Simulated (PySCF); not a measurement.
# CH3, doublet, SMILES `[CH3]`: electronic structure

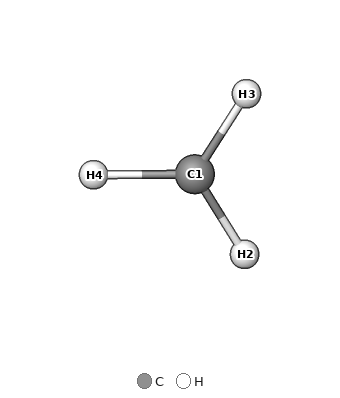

The molecule, with its atoms numbered as below. No frequency check shows the geometry to be a minimum.

Cartesian coordinates (Å):

```
C1       0.0000    0.0000    0.0000
H2       1.0434    0.2255    0.0000
H3      -0.7170    0.7909    0.0000
H4      -0.3264   -1.0164    0.0000
```

Part 1: Bonding charge

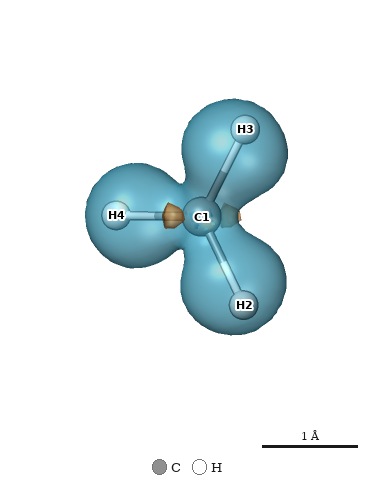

Deformation density (molecule less spherical, spin-averaged free atoms at the same positions), surfaces at ±0.1 e/Å³; light blue: gain, orange: loss.

Computed with PySCF, TPSSh/aug-cc-pVDZ, geometry: GFN2-xTB. The stability of the open-shell solution wasn't checked. GFN2-xTB doesn't know the spin state, so this open-shell geometry is rough.

> How much density has each bond gained at its critical point, relative to the free atoms?

C1–H2, C1–H3 and C1–H4: +0.71 e/Å³ at the bond critical point (bond length 1.07 Å). In all, 0.8 electrons gather in the regions of gain relative to the promolecule.

> Where do the Hirshfeld charges lie?

The highest Hirshfeld charge is on H2, H3 and H4 (+0.04 e), the lowest on C1 (−0.11 e).

```csv
atom,charge (e)
C1,−0.11
H2,+0.04
H3,+0.04
H4,+0.04
```

Part 2: Bond critical points

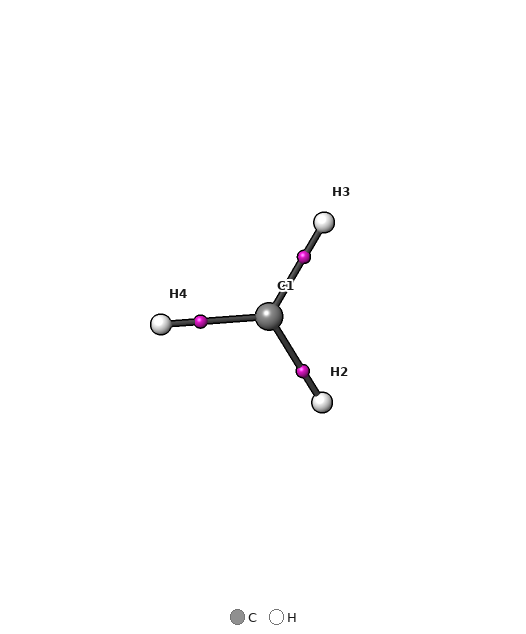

Molecular graph of the electron density (QTAIM): bond paths, bond critical points (magenta), ring points (cyan, if any); weak paths are dashed.

> How many critical points of each kind are there, and does the count close?

4 nuclei, 3 bond, 0 ring and 0 cage critical points: 4 − 3 + 0 − 0 = 1, as the Poincaré–Hopf relation requires.

> What does the calculation give at each kind of bond critical point?

```
           bond  length (Å)  ρ (a.u.)  ∇²ρ (a.u.)     ε  H (a.u.)
C1–H2 (3 alike)       1.067     0.287       −1.09  0.04    −0.319
```

> What kind of interaction is C1–H2?

Shared-shell (covalent): ρ = 0.287, ∇²ρ = −1.09, H = −0.319 a.u.

Part 3: Local ionisation energy

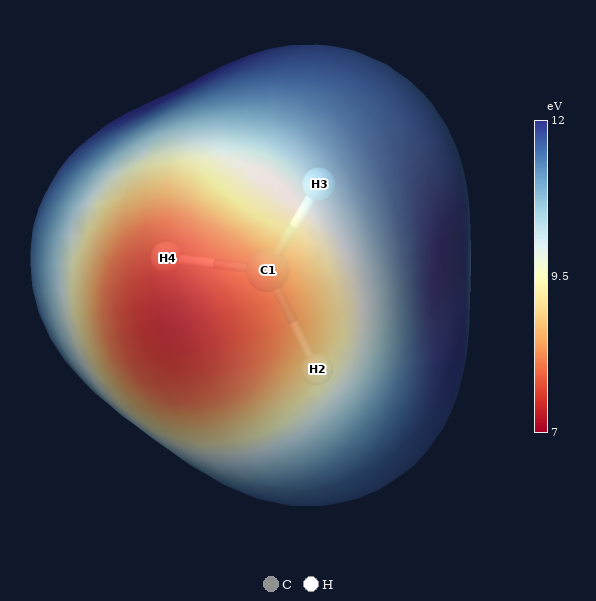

Average local ionisation energy on the surface of electron density 0.001 a.u.

> Locate the minima of the map.

The lowest value is 7.4 eV, over C1, off the plane of its three bonds (2.0 Å), and at like points elsewhere. For comparison, the highest occupied orbital lies at −6.0 eV.

Part 4: Spin density

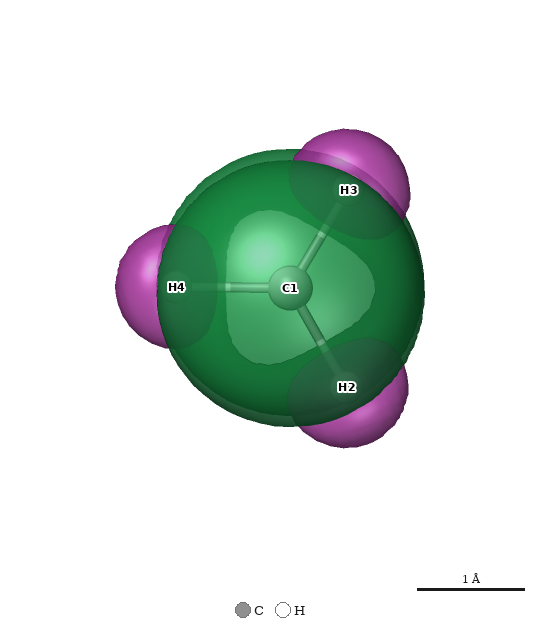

Spin density ρα − ρβ at ±0.01 e/Å³ (green: excess α, purple: excess β).

> Where is the unpaired spin?

Hirshfeld spin populations: C1 +0.82 and H2, H3 and H4 +0.06. ⟨S²⟩ = 0.76, as for a pure state. The picture also shows regions of β spin from spin polarisation; the Hirshfeld sums, whose atoms overlap, net them against the α spin of neighbours.

Part 5: In an electric field

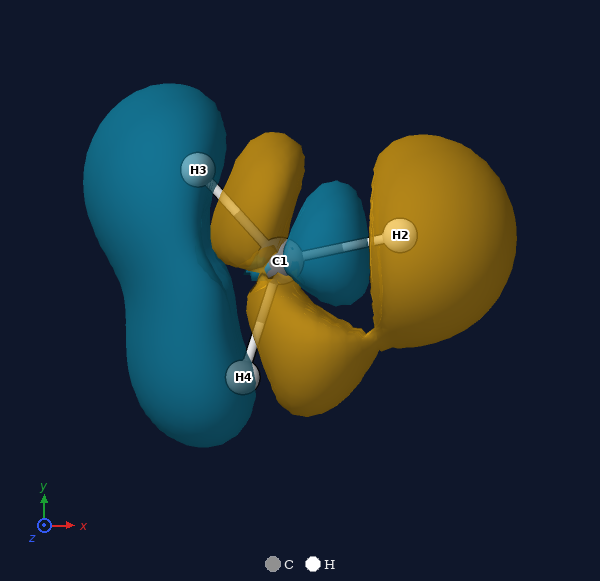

Change of the electron density in a uniform field of 0.10 V/Å, surfaces at ±0.0005 e/Å³ (yellow: gain, teal: loss).

PySCF calculation, HF/def2-SVPD, gas phase; geometry: GFN2-xTB. The stability of the open-shell solution wasn't checked. GFN2-xTB doesn't know the spin state, so this open-shell geometry is rough.

> Along which Cartesian direction does the field point?

Along −x: electrons gather on the +x side, against the field.

> How large is the response?

The induced dipole is 0.07 D (along the field); α along this axis, from the fields in both directions, is 14 bohr³ (2.1 Å³).

> Which atoms gain and lose the most charge?

Electrons gather most on H2 (Hirshfeld charge changes by −0.004 e) and leave H3 most (+0.003 e); 0.009 electrons are displaced in all.

Of two timed runs behind this (inputs of 4 atoms), the shorter needed 0.6 s of wall time and the longer 4 s, on one thread of Intel Xeon 6975P-C (Granite Rapids). The hosts were shared, so the times are rough.
